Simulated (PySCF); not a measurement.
Atomic calculation, with input and output: Be⁺

- system: Be⁺, configuration 1s2 2s1, multiplicity 2.
- method: unrestricted M06-L, cc-pVTZ-DK, spin-free X2C-1e, Gaussian nucleus (PySCF)

The input:
```python
from pyscf import gto, scf, dft, mp, cc
import basis_set_exchange as bse
mol = gto.M(atom="Be 0 0 0", charge=1, spin=1, symmetry="D2h",
            basis=gto.basis.parse(bse.get_basis("cc-pVTZ-DK", elements=["Be"], fmt="nwchem", header=False)),
            nucmod="G")
mf = dft.UKS(mol, xc="M06L").sfx2c1e()
mf.irrep_nelec = {'Ag': (2, 1)}
mf.kernel()
```

The script is an equivalent of what the driver set up; the driver started from orbitals of its own, so the log can be shorter than this script's would be, and it computed the properties (radii, ⟨L²⟩, response) afterwards. It also set what the script leaves out: ang = 26. It held the occupations shell by shell, which the script's counts by irreducible representation don't always enforce.

Hardware: 1 thread of Arm Neoverse V2, 23 GiB of memory available, shared host.

The run was one of a batch that the task file lists, launched with:
```bash
OMP_NUM_THREADS=1 python <driver script> TASK.json OUT
```

Output (extracts):
```
damping factor = 0
level_shift factor = 0
DIIS = <class 'pyscf.scf.diis.CDIIS'>
diis_start_cycle = 1
diis_space = 10
diis_damp = 0
SCF conv_tol = 1e-09
SCF conv_tol_grad = None
number electrons alpha = 2  beta = 1
XC functionals = M06L
    Y. Zhao and D. G. Truhlar.,  J. Chem. Phys. 125, 194101 (2006)
    Y. Zhao and D. G. Truhlar.,  J. Chem. Phys. 125, 194101 (2006)
    Y. Zhao and D. G. Truhlar.,  Theor. Chem. Acc. 120, 215 (2008)
cycle= 1 E= -14.3373181241365  delta_E= -0.000302  |g|= 0.00191  |ddm|= 0.284
cycle= 2 E= -14.3373195434098  delta_E= -1.42e-06  |g|= 0.000153  |ddm|= 0.0138
cycle= 3 E= -14.3373195531718  delta_E= -9.76e-09  |g|= 1.68e-05  |ddm|= 0.00153
cycle= 4 E= -14.3373195532706  delta_E= -9.88e-11  |g|= 1.2e-06  |ddm|= 5.12e-05
converged SCF energy = -14.3373195532706  <S^2> = 0.75000994  2S+1 = 2.0000099
```

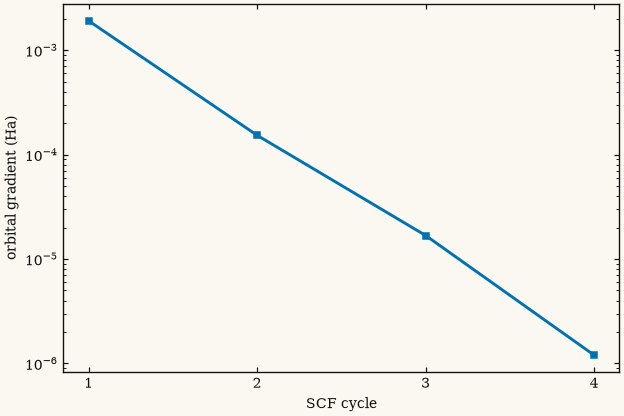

Convergence: orbital gradient against the SCF cycle. The residual falls at every step. It goes from 0.0019 to 1.2×10⁻⁶ in 4 steps.

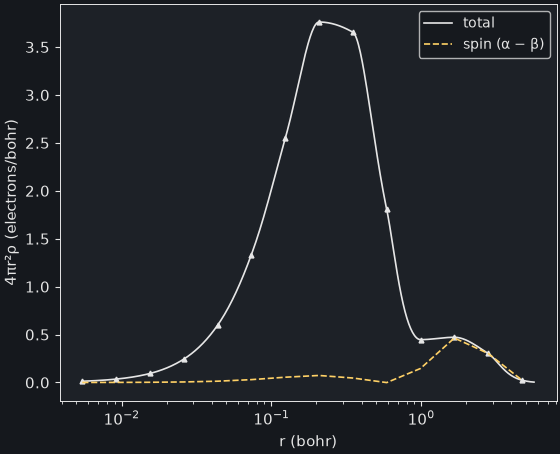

Spherically averaged radial density 4πr²ρ of the mean field and its spin part; markers are the stored points, which are sparse, and the line is a monotone interpolation between them. The largest stored value is 3.76 electrons/bohr at r = 0.21 bohr. Root-mean-square radii of the shells: 1s 0.483, 2s 2.45 bohr.

Outcome:

- outcome: converged
- total energy: −14.337320 hartree
- ⟨S²⟩: 0.750
- SCF iterations: 4

What is odd here:

The input is odd on purpose: angular grid far too coarse. The program ran to the end. The state is spherical (⟨L²⟩ = 0), so a coarse angular grid should matter little or not at all here.

Time and hardware: the PySCF run behind this took 0.05 s on one thread of Arm Neoverse V2. The machine was shared, so the time is rough. Work shared with other runs, such as the integrals, isn't counted.
